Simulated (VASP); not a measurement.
# CdTe (F-43m): a series in uniaxial stress along [001], part 2 of 2

Wanted: the response of CdTe to uniaxial stress along [001], as a table, with a fit that predicts a row left out.

VASP 6.6.1, plane waves and PAW; the level of theory is named at each step.

So far: The structure; Relax the crystal, LDA; Strain across the axis, LDA; Band edges, HSE06; The table.

## Step 5: The table (continued)

Band edges at HSE06, counted from the valence-band top at Γ, with one row partly withheld:

```
strain along the axis (%)  gap (eV)  conduction band at Γ (eV)  Δ or X valley along z (eV)  Δ or X valley along x (eV)  L valley along [111] (eV)  L valley along [-111] (eV)  second valence level below the top (eV)  third valence level below the top (eV)
                   -2.000     1.627                      1.628                       3.078                       3.198                      2.614                       2.614                                    0.095                                   0.095
                   -1.500     1.641                      1.641                       3.116                       3.205                      2.631                       2.631                                    0.072                                   0.072
                   -1.000     1.654                      1.654                       3.155                       3.212                      2.648                       2.648                                    0.049                                   0.049
                   -0.500     1.667                      1.667                       3.191                       3.220                      2.664                       2.664                                    0.025                                   0.025
                        0     1.681                      1.681                       3.229                       3.229                      2.680                       2.680                                    0.000                                   0.000
                    0.500     1.669                      1.669                       3.242                       3.214                      2.671                       2.671                                    0.000                                   0.025
                    1.000         ?                          ?                       3.256                       3.198                      2.659                       2.659                                    0.000                                   0.051
                    1.500     1.644                      1.645                       3.269                       3.183                      2.647                       2.647                                    0.000                                   0.077
                    2.000     1.631                      1.632                       3.283                       3.167                      2.634                       2.634                                    0.000                                   0.104
```

Conduction masses, in electron masses:

```
strain along the axis (%)  conduction mass at Γ, along the axis  conduction mass at Γ, across it
                   -2.000                                 0.101                            0.102
                   -1.500                                 0.102                            0.102
                   -1.000                                 0.101                            0.102
                   -0.500                                 0.102                            0.102
                        0                                 0.102                            0.102
                    0.500                                 0.102                            0.101
                    1.000                                 0.101                            0.101
                    1.500                                 0.101                            0.101
                    2.000                                 0.101                            0.101
```

## Step 6: Working out the slope

The quantity to fit is the conduction level at Γ above the mean of the three top valence levels at HSE06: 1.691, 1.689, 1.687, 1.684, 1.681, 1.678, 1.670, 1.666 eV in the rows shown.

A least-squares parabola through the 8 rows shown, with e the strain in %: E = − 5.94e-4 e² − 0.006230 e + 1.681 (eV), r.m.s. residual 8.2e-5 eV.

At e = 1 this predicts 1.6742 eV.

## Step 7: The withheld row

The calculation gives 1.6741 eV, so the prediction is 0.0001 eV too high.

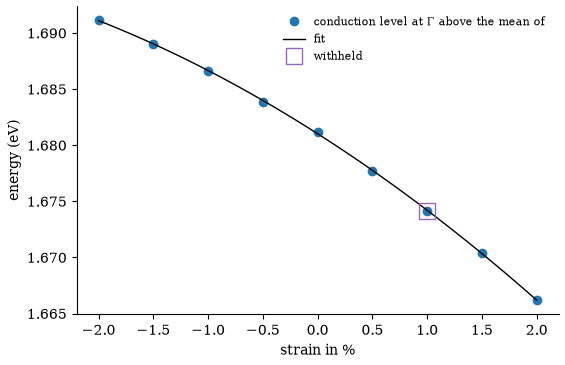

The rows, the fit and the withheld row.

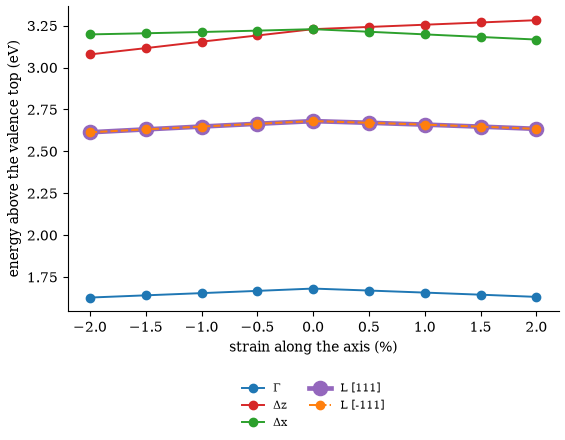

Conduction valleys at HSE06.

## Step 8: Results

```
Poisson ratio                                                                                           : 0.407
Young's modulus along the axis                                                                          : 26 GPa
gap of the unstrained cell, HSE06                                                                       : 1.68 eV
slope at zero strain of the conduction level at Γ above the mean of the three top valence levels, HSE06 : -6 meV per %
error of the predicted row                                                                              : 0.1 meV
valence shear potential |b|, HSE06                                                                      : 1.18 eV
```

What this shows: As a check, the curvature of the energy gives 26 GPa for the same modulus (energy per volume = E/2 × strain²), 1 % from the slope of the stress. At HSE06 the lowest conduction valley is Γ throughout, and the gap runs between 1.63 and 1.68 eV. Without spin-orbit coupling the three valence levels split by 3|b| times the difference of the strains; the rows within 1 % give |b| = 1.18 eV. Hole masses are left out throughout, since the top bands are degenerate or cross in many series; of conduction masses, those of the Γ, L and (for Si and Ge under (001) strain) Δ valleys are kept where they change by under an eighth between rows. HSE06 ran on a coarser mesh than the semilocal levels. Spin-orbit coupling is left out at HSE06, so the valence splittings there lack it. Δ or X levels are the lowest on their line, refined by a parabola unless they lie at X; the gap is read from all points sampled and can differ from the lowest valley by some meV, or by tens of meV where strain moves the valence top off Γ. Temperature, zero-point motion and excitons are left out.

Measured cost of this study's runs, whether or not they are used above (VASP, CdTe, 2 atoms, cutoff 450 eV), on shared hosts:

| run | level | k-mesh | hardware | runs | wall time |
| --- | --- | --- | --- | --- | --- |
| cell relaxation | LDA | 8×8×8 | 16 MPI ranks of Intel Xeon 6975P-C (Granite Rapids) | 2 | 3.4 to 5.8 s each |
| relaxation of atoms | LDA | 8×8×8 | 4 MPI ranks of Intel Xeon 6975P-C (Granite Rapids) | 17 | 3.4 to 6.8 s each |
| SCF | LDA | 4×4×4 | 4 MPI ranks of Intel Xeon 6975P-C (Granite Rapids) | 7 | 2 to 2.4 s each |
| SCF and bands | HSE06 | 4×4×4 | 4 MPI ranks of Intel Xeon 6975P-C (Granite Rapids) | 9 | 2 to 2.7 min each |

[Lines on the potential files, build, host, timing and source positions are cut from VASP's logs without a mark.]

[Logs are printed without paths, hosts, clocks, repeated set-up lines and the standing remarks that a program may print on its own settings, such as how far it seeks lower states.]

[Hosts, paths, dates, database ids (printed as entryN), source tags and the programs' standing remarks are cut or masked in the printed files.]

[In band tables of VASP the shares of atoms and orbitals are scaled to a sum of 1 inside the atoms' spheres.]
